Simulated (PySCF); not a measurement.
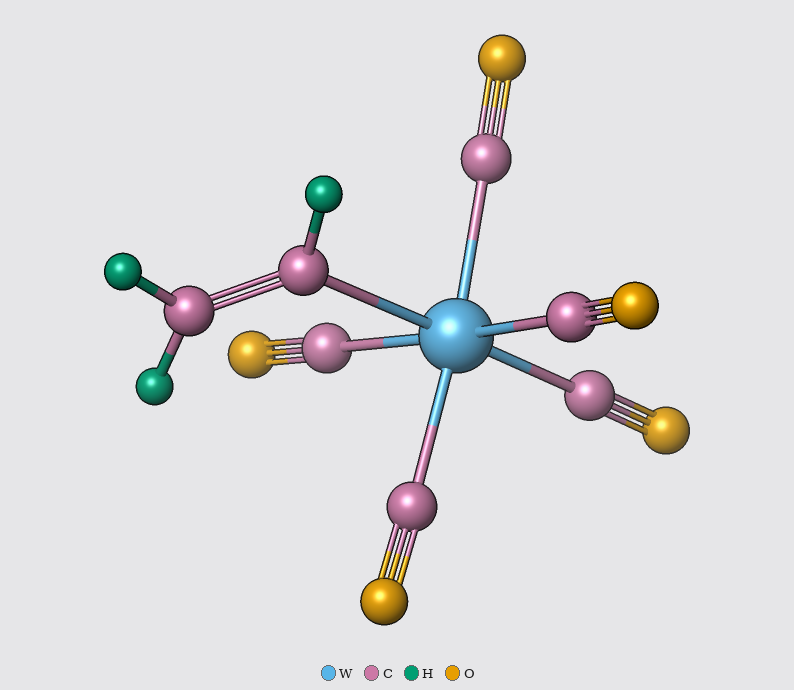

State: charge −1, singlet. The geometry was computed by an optimisation with PBE0-D3(BJ)/def2-SVP. No frequency run is at hand to confirm it as a minimum. Properties computed with PBE0/def2-SVPD, gas phase, core potentials on W (PySCF 2.14.0).

### Estimate the mean static polarisability.

169.9 bohr³.

### Give the HOMO energy (Kohn–Sham orbital) at this level.

−2.07 eV.

The TDDFT PBE0/def2-SVPD run behind this (16 atoms in its input) took 2.7 min of wall time on one thread of Arm Neoverse V1, with a peak memory of 1.5 GiB. The host was shared with other jobs.
